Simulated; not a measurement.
# A field across six layers of 1T-MgCl₂

Six layers of 1T-MgCl₂ in a weak electric field along the normal (PBE-D3(BJ) in the unnamed code), with the atoms held in place. The curve is the change of the local field over that of the applied one, averaged over planes and then over 2.8 Å along z; ticks mark the 18 atomic layers.

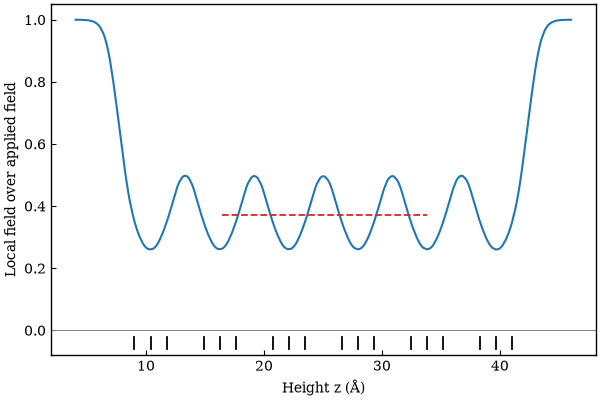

At the edges of the plot the field comes close to the applied one. In the middle it averages 0.37 of the applied field (dashed), whose inverse, about 2.7, is a rough figure for the permittivity of the interior across the layers, from the electrons alone since the atoms are held. It isn't uniform: in the inner half of that range it swings between 0.26 and 0.50, weakest within the layers, where the electrons are, and strongest in the gaps between them.

Values given without a source come from calculations.

Measured cost of this study's runs, whether or not they are used above (unnamed code, PBE-D3(BJ), MgCl2, 18 atoms, k-mesh 18×18×1, cutoff 420 eV), all on 4 threads of Arm Neoverse V2, shared host:

| run | runs | wall time |
| --- | --- | --- |
| SCF, bands and DOS | 1 | 1.9 min |
| SCF and bands | 4 | 2 to 2.2 min each |
